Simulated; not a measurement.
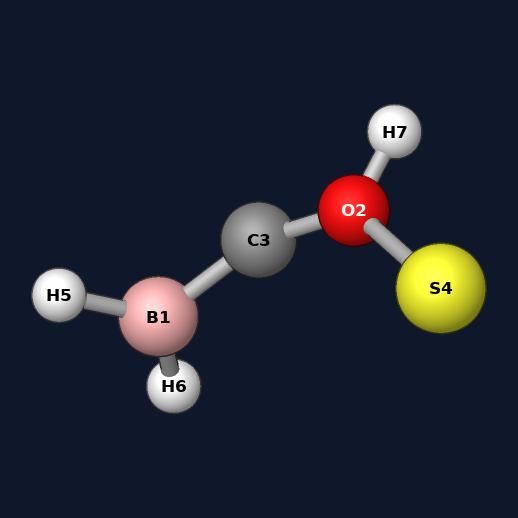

The questions are on Mulliken charges. The computed structure is the end point of a PBE0-D4/def2-TZVP optimisation. No frequency run is at hand to confirm it as a minimum. Properties computed with RKS PBE0-D4/def2-TZVP.

**Which atom carries the highest charge (most positive or least negative)?**

H7 (0.41 e).

**And the lowest?**

S4 (−0.32 e).

Give the Mulliken charges atom by atom.

```tsv
atom	value (e)
B1	−0.27
O2	−0.14
C3	0.20
S4	−0.32
H5	0.06
H6	0.06
H7	0.41
```

Mulliken values depend strongly on the basis set and can even reverse the polarity of a bond.

Cost: the PBE0-D4/def2-TZVP run behind this (7 atoms in its input) took 30 s of wall time on 2 threads of Arm Neoverse V2. The host was shared, so the time is rough. The program was a development build.
